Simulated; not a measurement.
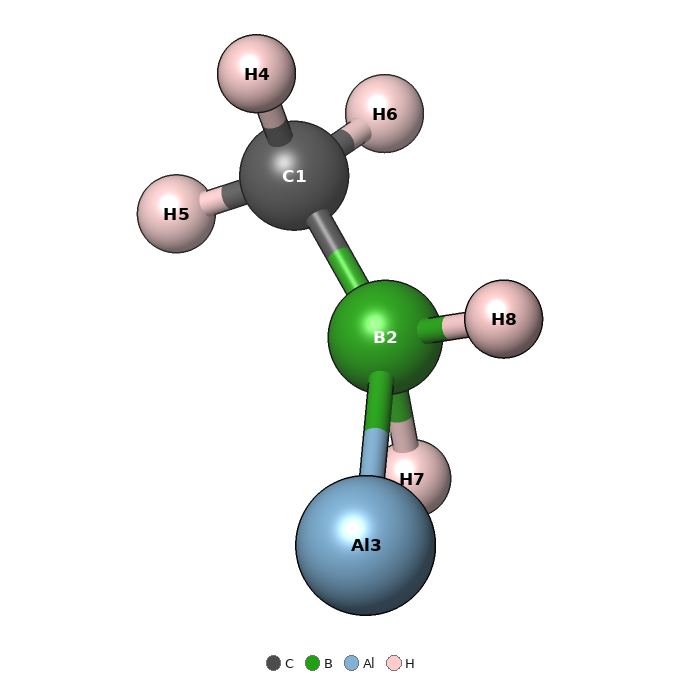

Atoms carry their numbers in the input. The species is neutral and a spin doublet. Computed geometry: PBE0-D4/def2-TZVP optimisation. No frequency run is at hand to confirm it as a minimum.

Estimate the angles B2–C1–H4, B2–C1–H6, H4–C1–H5, H4–C1–H6, C1–B2–Al3, C1–B2–H7, Al3–B2–H7, H7–B2–H8.

| angle | degrees |
| --- | --- |
| B2–C1–H4 | 112.3 |
| B2–C1–H6 | 110.4 |
| H4–C1–H5 | 108.0 |
| H4–C1–H6 | 106.8 |
| C1–B2–Al3 | 147.6 |
| C1–B2–H7 | 122.1 |
| Al3–B2–H7 | 71.7 |
| H7–B2–H8 | 108.1 |

The PBE0-D4/def2-TZVP run behind this (8 atoms in its input) took 8.5 s of wall time on 2 threads of AMD EPYC 9R45. The host was shared, and the program was a development build.
